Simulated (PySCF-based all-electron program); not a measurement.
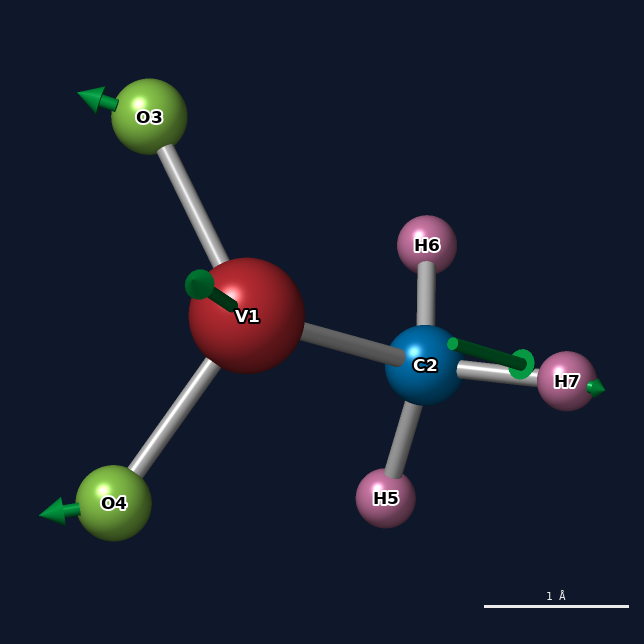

Arrows show the forces on the atoms, 0.3 Å of arrow for 1 eV/Å; forces under a tenth of the largest aren't drawn. Charge 0, singlet. Level of theory: PBE, all-electron, scalar-relativistic (Koelling-Harmon), large uncontracted Gaussian sets (PySCF-based all-electron program).

On which atom is the force largest, and how large is it?

Answer. On C2: 3.66 eV/Å.

Which bond do the forces act along most?

Answer. V1–C2, now 1.836 Å: the forces push its atoms apart, so a first step downhill lengthens it.

List the force components in the frame of the picture (x right, y up, z towards the viewer), in eV/Å.

```json
{"atom": "V1", "Fx": "−0.92", "Fy": "0.61", "Fz": "3.07"}
{"atom": "C2", "Fx": "1.91", "Fy": "−0.58", "Fz": "−3.06"}
{"atom": "O3", "Fx": "−0.93", "Fy": "0.31", "Fz": "−0.08"}
{"atom": "O4", "Fx": "−0.95", "Fy": "−0.16", "Fz": "0.02"}
{"atom": "H5", "Fx": "0.28", "Fy": "−0.04", "Fz": "−0.08"}
{"atom": "H6", "Fx": "0.26", "Fy": "−0.06", "Fz": "−0.07"}
{"atom": "H7", "Fx": "0.35", "Fy": "−0.08", "Fz": "0.20"}
```
